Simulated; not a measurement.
# Spin waves in a free-standing Ni layer

A single flat layer of Ni atoms on a triangular lattice, 2.78 Å apart. Magnons computed with PBE in FLEUR, from exchange couplings between the atomic moments.

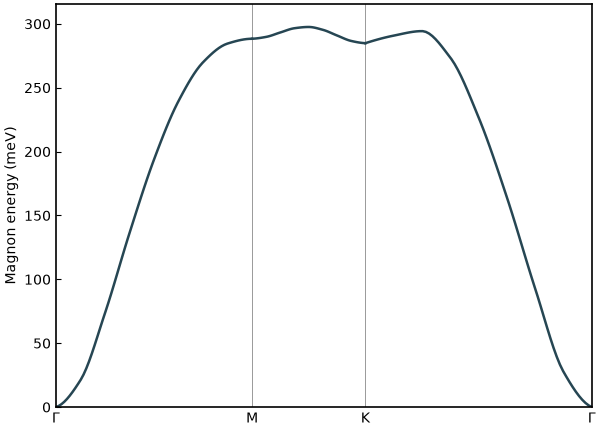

The order computed is ferromagnetic, with moments of 0.91 μB on Ni. The one branch reaches up to 297.6 meV, between M and K, about 50 % of the way from M. The calculation is adiabatic: no gap from magnetic anisotropy, and no damping, which in a metal can wash out the upper branches.

This is a model lattice, made to study magnetism, not a known crystal.

Measured cost of this study's runs, whether or not they are used above (FLEUR, Ni, 1 atom), all on 2 MPI ranks of Arm Neoverse V1, shared host:

| run | level | k-mesh | q-mesh | wall time |
| --- | --- | --- | --- | --- |
| SCF | PBE, LAPW, spin-polarised | 12×12×1 | – | 86 s |
| force theorem on a stored density | PBE, LAPW, spin-orbit | 19×19×1 | – | 19 s |
| force theorem on a stored density | PBE, LAPW, spin-orbit | 27×27×1 | – | 46 s |
| force theorem on a stored density | PBE, LAPW | 24×24×1 | 6×6×1 | 3.4 min |

Each time is that of one step. Some steps read the files of earlier runs, which need not all be listed here.
